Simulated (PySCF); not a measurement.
Input file:

```
{"job": {"kind": "nmr", "xc": "PBE0", "basis": "pcSseg-2"}, "charge": 0, "multiplicity": 1}
Si     1.184141    -0.766545     0.085606
N     -0.385602    -0.154330     0.477478
C     -1.042496     0.912225    -0.237522
H      1.298191    -1.486848    -1.230144
H      2.147847     0.376587     0.031379
H      1.566109    -1.728333     1.163232
H     -1.021516    -0.782769     0.955217
H     -1.734427     1.467553     0.417921
H     -0.294671     1.639359    -0.593536
H     -1.617584     0.580285    -1.124620
```

Launched as:

```sh
OMP_NUM_THREADS=1 python cluster_run.py task.json out
```

Geometry: PBE0-D3(BJ)/def2-SVP.

These are results of PySCF, PBE0/pcSseg-2, SCF density, gas phase, non-relativistic, not measurements.

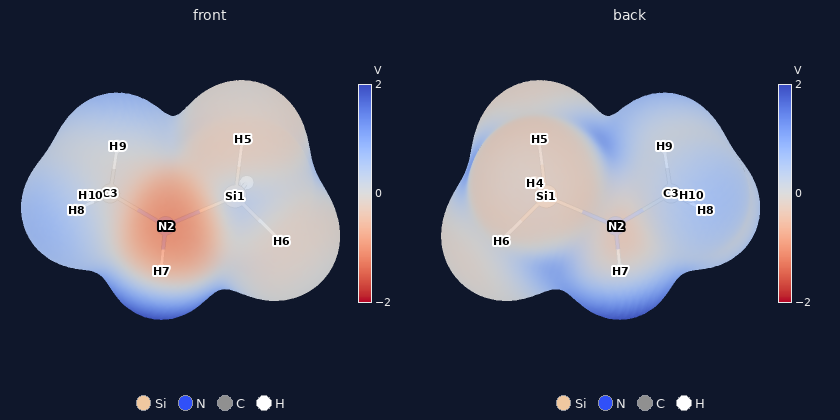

CH$_{7}$NSi (SMILES CN[SiH3]). The molecular electrostatic potential painted on the density surface at 0.002 e/bohr³, seen from the front and from behind; red is negative and blue positive.

### Which sites attract a positive test charge, and which a negative one?

A positive charge is drawn to the negative regions and a negative charge to the positive ones. The most negative region (about −1.0 V, or −23 kcal/mol for a unit charge) lies over N2, the most positive (about +1.8 V, or +42 kcal/mol for a unit charge) over H7. N2 is a likely acceptor of a hydrogen bond.

### What dipole moment does the calculation give?

Its dipole moment is 1.18 D.

Time and hardware: the PBE0/pcSseg-2 NMR shielding run behind this (10 atoms in its input) took 32 s (wall time) on one thread of Arm Neoverse N1, with a peak memory of 0.81 GiB. The host was shared with other jobs, which can slow a run.
